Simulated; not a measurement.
# Scatterers in a linear La chain, part 2 of 5

Which defect blocks the current most, and in which spin?

DFT PBEsol, plane waves, PAW; relaxation of a chain's period (the session's first sound run).

So far. Step 2 (Relaxing the period): The cell's length comes to 2.920 Å with no moment. That is -24 % against the start, more than a small adjustment.

## (3) The perfect wire

This step: DFT PBEsol, plane waves, PAW; channels and complex bands of a perfect chain.

At the relaxed period the Bloch states of the perfect chain are found at each energy: those that move forward count the open channels, and those that decay describe how a disturbance dies away inside the wire itself. An energy step of 0.035 eV is under the 0.039 eV that the program asks for its thermal average at 300 K.

The input, input.yaml:

```yaml
crystal:
  lattice:
    - [7.5, 0.0, 0.0]
    - [0.0, 7.5, 0.0]
    - [0.0, 0.0, 2.9196572755]
  atoms:
    - { symbol: La, position: [0.5, 0.5, 0.0] }
kpoints:
  mp_grid: { grid: [1, 1, 28] }
scf:
  occupations: { method: fermi_dirac, width: 0.05 }
hamiltonian:
  xc: pbesol
output:
  transmission:
    e_range: [-2, 2]
    de: 0.035
    kmesh: [1, 1]
    reduced_basis: true
    leads: [[0, 0]]
```

Launch:

```bash
$ dft run input.yaml --threads 4 --pin off --max-ram 8192MiB --backend cpu --events-out ev --progress --plain --runs-dir out
```

Numbers of over 12 decimals in the logs are rounded to 6 here.

Log:

```text
[...]
Crystal: 1 atoms, lattice volume = 164.231 Å³
Basis set: ecut = 420 eV, 3225 PW (Γ)
Bands: 10, of which v1, the nominal top of the filled ones, is band 6 counted from 1 (5 counted from 0)
Symmetry: 16 space group operations
[...]
k-points: 15 of 28
[...]
SCF iter   1: F=—  HF=-6158.942823 eV  |F-HF|=—  |Δ(HF+E_count)|=         —  Δρ=6.10e-3  dr2=8.61e-2  ethr=1.77e-3  ⟨swp⟩=4.3  Hψ=808  notcnv=0
[...]
SCF iter   8: F=-6158.953859 eV  HF=-6158.953859 eV  |F-HF|=4.14e-9  |Δ(HF+E_count)|=   3.85e-8  Δρ=2.68e-6  dr2=1.37e-8  ethr=9.09e-10  ⟨swp⟩=3.3  Hψ=544  notcnv=0
SCF 1 converged in 8 iterations: F = -6158.953859 eV  dr2 = 1.37e-8
[...]
transmission: 4 of 24 steps passed
transmission: 8 of 24 steps passed
[...]
transmission: 24 of 24 steps passed
SCF converged after 8 iterations
Free energy (F): -6158.953859 eV
[...]
Internal energy: -6158.934855 eV  (E = F + TS)
E sigma→0 (E₀):  -6158.944357 eV
Entropy (-TS):   -0.019004 eV (-19.004 meV/atom)
Fermi energy:    0.089810 eV
[...]
--- Band table (eV; the first three rows and the last of 15) ---
[...]
--- Transmission ---
  basis      : 497 plane waves across, 4 finite elements along
  points     : 1, standing for a mesh of 1 x 1
  filling    : by the input's occupations and mesh, since the crystals that have channels conduct as metals do. If one of these is a semiconductor, that mesh has misplaced its level
  energies   : 115 from -2.000000 to 1.990000 eV about the Fermi level, 0.035000 eV apart; the leads are filled to 0.000000 eV, and channels, transmission and decay are at -0.005000 eV
  crystal 0  : La1, at the sites [0, 0], period 2.9197 Å: whole cells are its period
    offset         : up to 0.0000 Å between an atom of the period and one for which it stands
    filled         : 20.3 meV over the level at which it is neutral
    channels       : 4.000000e0 a spin
    conductance    : 5.5098e14 S/m² at 300 K; may be off by some 0.0 % by where its bands' edges are placed, 0.0 % from the distance to neutral
```

Run time: 16 s. Hardware: 4 threads of Arm Neoverse V2, shared host; peak memory 0.52 GiB.

Numbers from this step:

```yaml
energy_at_zero_smearing: -6158.9444 eV
channels_at_the_energy_nearest_the_fermi_level_one_spin: 4
conductance_of_the_lead_as_this_run_defines_it: 4.000 G₀
band_gap: 0 eV
```

The open channels of the lead, one spin by energy, zero at the Fermi level:

| energy (eV) | open channels of the lead, one spin |
| --- | --- |
| -1.510 | 0 |
| -0.985 | 2 |
| -0.495 | 4 |
| -0.005 | 4 |
| 0.485 | 5 |
| 1.010 | 5 |
| 1.500 | 1 |

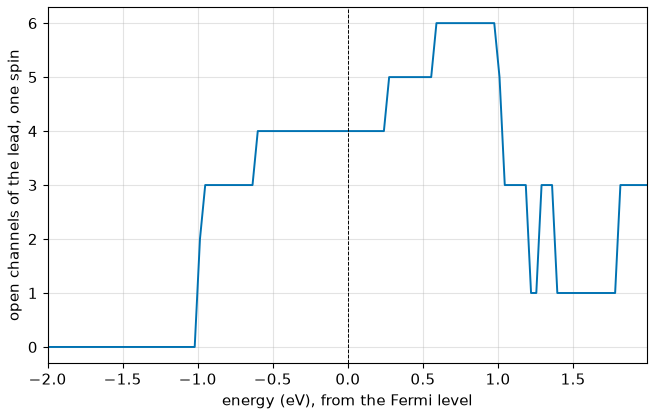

Open channels of the lead, one spin against energy.

The slowest values at each energy, most degenerate partners merged, listed up to 1.5 1/Å. The Im kz of the slowest decaying states by energy, zero at the Fermi level:

| energy (eV) | decay 1 (Å⁻¹) | decay 2 (Å⁻¹) | decay 3 (Å⁻¹) | decay 4 (Å⁻¹) |
| --- | --- | --- | --- | --- |
| -2.000 | 0.247 | 0.386 | 0.584 | 0.862 |
| -1.510 | 0.191 | 0.280 | 0.450 | 0.771 |
| -0.985 | 0.0270 | 0.237 | 0.657 | 0.763 |
| -0.495 | 0.522 | 0.645 | 0.892 | 1.07 |
| -0.005 | 0.320 | 0.489 | 0.806 | 1.01 |
| 0.485 | 0.194 | 0.698 | 0.946 | 1.02 |
| 1.010 | 0.0822 | 0.487 | 0.736 | 0.772 |
| 1.500 | 0.420 | 0.441 | 0.448 | 0.517 |

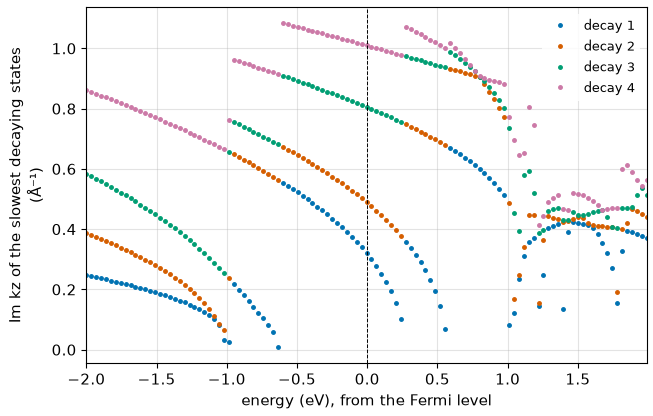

Im kz of the slowest decaying states against energy.

By hand: the program gives 5.5098 × 10^14 S/m² over the cell's cross-section of 56.25 Å² = 5.625 × 10^-19 m², so one cell conducts 3.099 × 10^-4 S. Divided by G0 = 2e²/h = 7.748 × 10^-5 S this is 4.00 G0, a resistance of 3.23 kΩ.

At the computed energy nearest the Fermi level there are 4 channels a spin, and the thermal average gives 4.00 G₀.

## (4) Relaxing the junction, 12 atoms, defect one La replaced by Mg

This step: DFT PBEsol, plane waves, PAW; relaxation of a junction in a chain, ends held.

System of this step: linear La chain, one La replaced by Mg. The cell holds 12 atoms: 11 La and 1 Mg. Its edges and angles: a = 7.500 Å, b = 7.500 Å, c = 33.848 Å, α = 90.0°, β = 90.0°, γ = 90.0°. Regions: held atoms, 8 atoms (8 La); free atoms, 4 atoms (3 La and 1 Mg). Vacuum lies along a and b. The structure's axis is c.

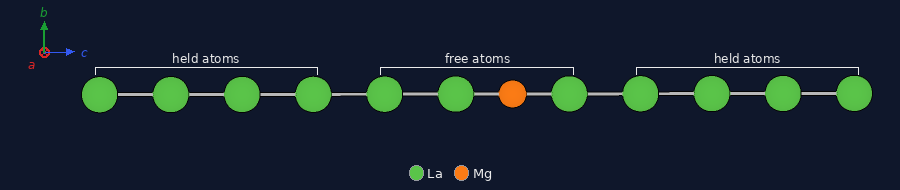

The cell of this step (lanthanum green, magnesium orange).

4 atoms at the defect are free to relax, while 8 stay where the perfect chain has them, so that the ends still repeat as a lead.

The input, input.yaml:

```yaml
crystal:
  lattice:
    - [7.5, 0.0, 0.0]
    - [0.0, 7.5, 0.0]
    - [0.0, 0.0, 33.8478873055]
  atoms:
    - { symbol: La, position: [0.5, 0.5, 0.0] }
    - { symbol: La, position: [0.5, 0.5, 0.086258184] }
    - { symbol: La, position: [0.5, 0.5, 0.172516367] }
    - { symbol: La, position: [0.5, 0.5, 0.258774551] }
    - { symbol: La, position: [0.5, 0.5, 0.345032734] }
    - { symbol: La, position: [0.5, 0.5, 0.431290918] }
    - { symbol: Mg, position: [0.5, 0.5, 0.5] }
    - { symbol: La, position: [0.5, 0.5, 0.568709082] }
    - { symbol: La, position: [0.5, 0.5, 0.654967266] }
    - { symbol: La, position: [0.5, 0.5, 0.741225449] }
    - { symbol: La, position: [0.5, 0.5, 0.827483633] }
    - { symbol: La, position: [0.5, 0.5, 0.913741816] }
kpoints:
  mp_grid: { grid: [1, 1, 2] }
scf:
  occupations: { method: fermi_dirac, width: 0.05 }
hamiltonian:
  xc: pbesol
relax:
  constraints: [{ sites: [0, 1, 2, 3, 8, 9, 10, 11] }]
  f_tol: 0.03
  max_steps: 40
```

Log:

```text
Warning: crystal.symmetry: narrowed to the stabiliser of the relax constraints — unitary ops 16 → 8; lowered at sites 4, 8 (the operations that carried what is held of a site onto what its image site leaves free; the constrained walk keeps no symmetry that its constraints do not admit)
[...]
Crystal: 12 atoms, lattice volume = 1903.944 Å³
Basis set: ecut = 420 eV, 37249 PW (Γ), exchange–correlation on 108×108×480 points (8 copies of the dense FFT grid, shifted against one another)
Bands: 79, of which v1, the nominal top of the filled ones, is band 66 counted from 1 (65 counted from 0)
Symmetry: 8 space group operations
k-points: 2
[...]
SCF iter   1: F=—  HF=-69655.008403 eV  |F-HF|=—  |Δ(HF+E_count)|=         —  Δρ=7.25e-3  dr2=9.95e0  ethr=1.77e-3  ⟨swp⟩=10.5  Hψ=938  notcnv=0
[...]
SCF iter   9: F=-69654.954225 eV  HF=-69654.954229 eV  |F-HF|=3.76e-6  |Δ(HF+E_count)|=   1.54e-6  Δρ=1.05e-5  dr2=5.78e-6  ethr=1.72e-8  ⟨swp⟩=6.0  Hψ=622  notcnv=0
SCF 1 converged in 9 iterations: F = -69654.954225 eV  dr2 = 5.78e-6
[...]
relax step   1: F+E_penalty+E_count = -69654.95422548 eV  Δ(F+E_penalty+E_count) = +0.000e0 eV  max|allowed force component| = 6.299e0 eV/Å  Δτ_max = 0.0000 Å  (9 SCF iters, dr2 threshold 2.25e-5 eV, accepted)
[...]
SCF iter   1: F=—  HF=-69657.679008 eV  |F-HF|=—  |Δ(HF+E_count)|=         —  Δρ=9.52e-3  dr2=7.12e0  ethr=3.10e-3  ⟨swp⟩=8.5  Hψ=603  notcnv=0
[...]
SCF iter   9: F=-69656.831977 eV  HF=-69656.831992 eV  |F-HF|=1.53e-5  |Δ(HF+E_count)|=   2.87e-7  Δρ=1.67e-5  dr2=1.85e-5  ethr=7.63e-8  ⟨swp⟩=3.5  Hψ=537  notcnv=0
SCF 2 converged in 9 iterations: F = -69656.831977 eV  dr2 = 1.85e-5
[...]
relax step   2: F+E_penalty+E_count = -69656.83197698 eV  Δ(F+E_penalty+E_count) = -1.878e0 eV  max|allowed force component| = 3.362e0 eV/Å  Δτ_max = 0.1950 Å  (9 SCF iters, dr2 threshold 1.00e-4 eV, accepted)
SCF iter   1: F=—  HF=-69658.370667 eV  |F-HF|=—  |Δ(HF+E_count)|=         —  Δρ=1.06e-2  dr2=7.65e0  ethr=3.10e-3  ⟨swp⟩=8.0  Hψ=609  notcnv=0
[...]
SCF iter   9: F=-69657.463835 eV  HF=-69657.463897 eV  |F-HF|=6.15e-5  |Δ(HF+E_count)|=   1.08e-5  Δρ=2.50e-5  dr2=6.83e-5  ethr=7.63e-8  ⟨swp⟩=5.0  Hψ=717  notcnv=0
SCF 3 converged in 9 iterations: F = -69657.463835 eV  dr2 = 6.83e-5
[...]
relax step   3: F+E_penalty+E_count = -69657.46383512 eV  Δ(F+E_penalty+E_count) = -6.319e-1 eV  max|allowed force component| = 1.686e0 eV/Å  Δτ_max = 0.1982 Å  (9 SCF iters, dr2 threshold 1.00e-4 eV, accepted)
[...]
relax step   4: F+E_penalty+E_count = -69657.64933097 eV  Δ(F+E_penalty+E_count) = -1.855e-1 eV  max|allowed force component| = 2.614e-1 eV/Å  Δτ_max = 0.1886 Å  (9 SCF iters, dr2 threshold 1.00e-4 eV, accepted)
[...]
relax step   5: F+E_penalty+E_count = -69657.65764515 eV  Δ(F+E_penalty+E_count) = -8.314e-3 eV  max|allowed force component| = 2.087e-1 eV/Å  Δτ_max = 0.0578 Å  (10 SCF iters, dr2 threshold 4.27e-6 eV, accepted)
[...]
relax step   6: F+E_penalty+E_count = -69657.65923136 eV  Δ(F+E_penalty+E_count) = -1.586e-3 eV  max|allowed force component| = 2.157e-2 eV/Å  Δτ_max = 0.0179 Å  (8 SCF iters, dr2 threshold 2.72e-6 eV, accepted)
[...]
SCF iter   4: F=-69657.659233 eV  HF=-69657.659233 eV  |F-HF|=3.13e-8  |Δ(HF+E_count)|=   3.98e-8  Δρ=8.94e-7  dr2=3.91e-8  ethr=7.63e-11  ⟨swp⟩=4.5  Hψ=657  notcnv=0
SCF 7 converged in 4 iterations: F = -69657.659233 eV  dr2 = 3.91e-8
relax step   7: F+E_penalty+E_count = -69657.65923335 eV  Δ(F+E_penalty+E_count) = -1.988e-6 eV  max|allowed force component| = 2.245e-2 eV/Å  Δτ_max = 0.0000 Å  (4 SCF iters, accepted)
SCF converged after 4 iterations
Free energy (F): -69657.659233 eV
[...]
Internal energy: -69657.433075 eV  (E = F + TS)
E sigma→0 (E₀):  -69657.546154 eV
Entropy (-TS):   -0.226159 eV (-18.847 meV/atom)
Fermi energy:    0.049636 eV
[...]
--- Forces (eV/Å), atoms counted from 1 ---
  atom   1  La     0.00000000     0.00000000     0.04622267
  atom   2  La    -0.00000000     0.00000000    -0.01184122
  atom   3  La    -0.00000000     0.00000000    -0.05449536
  atom   4  La     0.00000000     0.00000000    -1.68210655
  atom   5  La     0.00000000     0.00000000    -0.02245308
  atom   6  La     0.00000000     0.00000000     0.01806067
  atom   7  Mg     0.00000000     0.00000000     0.00073418
  atom   8  La    -0.00000000     0.00000000     0.01108727
  atom   9  La    -0.00000000     0.00000000     1.15802945
  atom  10  La     0.00000000     0.00000000     0.61896233
  atom  11  La     0.00000000     0.00000000    -0.01481295
  atom  12  La    -0.00000000     0.00000000    -0.06738831
  max |Σ_I F_I| component: 8.95e-7 eV/Å
--- Relaxed structure (7 steps of the walk, 7 accepted, 0 SCFs on fresh bases) ---
  F+E_penalty+E_count = -69657.65923335 eV   max|allowed force component| = 2.245e-2 eV/Å
  atoms:
    - { symbol: La, position: [0.5, 0.5, 0.0] }
    - { symbol: La, position: [0.5, 0.5, 0.086258184] }
    - { symbol: La, position: [0.5, 0.5, 0.172516] }
    - { symbol: La, position: [0.5, 0.5, 0.258774551] }
    - { symbol: La, position: [0.5, 0.5, 0.338408] }
    - { symbol: La, position: [0.5, 0.5, 0.414596] }
    - { symbol: Mg, position: [0.5, 0.5, 0.497022] }
    - { symbol: La, position: [0.5, 0.5, 0.579044] }
    - { symbol: La, position: [0.5, 0.5, 0.654967] }
    - { symbol: La, position: [0.5, 0.5, 0.741225] }
    - { symbol: La, position: [0.5, 0.5, 0.827483633] }
    - { symbol: La, position: [0.5, 0.5, 0.913742] }
```

Wall time 44 s (4 threads); peak memory 2.5 GiB; 2.8 min of CPU time.

The steps of the relaxation:

```csv
step,energy less that of the first step (eV),largest force component (eV/Å)
1,0.0000,6.2987
2,-1.8778,3.3617
3,-2.5096,1.6863
4,-2.6951,0.2614
5,-2.7034,0.2087
6,-2.7050,0.0216
7,-2.7050,0.0225
```

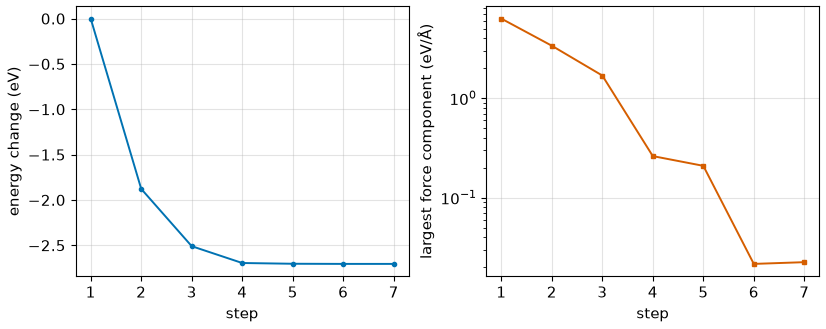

Energy and largest force along the relaxation.

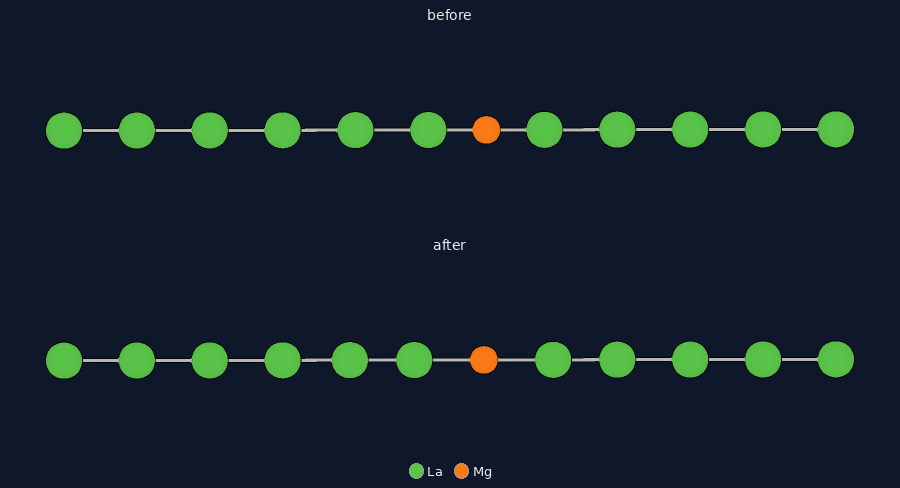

Before and after, at one scale.

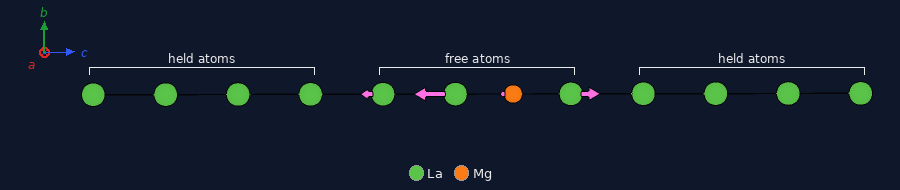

Displacements in the relaxation, exaggerated; the longest in the cell stands for 0.57 Å.

The atoms that moved most (Å):

| atom | dx | dy | dz | length |
| --- | --- | --- | --- | --- |
| La6 | 0.000 | 0.000 | -0.565 | 0.565 |
| La8 | 0.000 | 0.000 | 0.350 | 0.350 |
| La5 | 0.000 | 0.000 | -0.224 | 0.224 |
| Mg7 | 0.000 | 0.000 | -0.101 | 0.101 |

Numbers from this step:

- energy at zero smearing: -69657.5462 eV

The largest force component on a free atom ends at 0.022 eV/Å, under the limit of 0.03. Mg ends nearest to La at 2.78 Å and La at 2.79 Å. 1 atom of the wire itself, hydrogen apart, moved by over 0.45 Å, up to 0.57 Å.

(Continued in part 3 of 5.)

[Logs are printed without paths, hosts, clocks, repeated set-up lines and the standing remarks that a program may print on its own settings, such as how far it seeks lower states.]

[Hosts, paths, dates, database ids (printed as entryN), source tags and the programs' standing remarks are cut or masked in the printed files.]
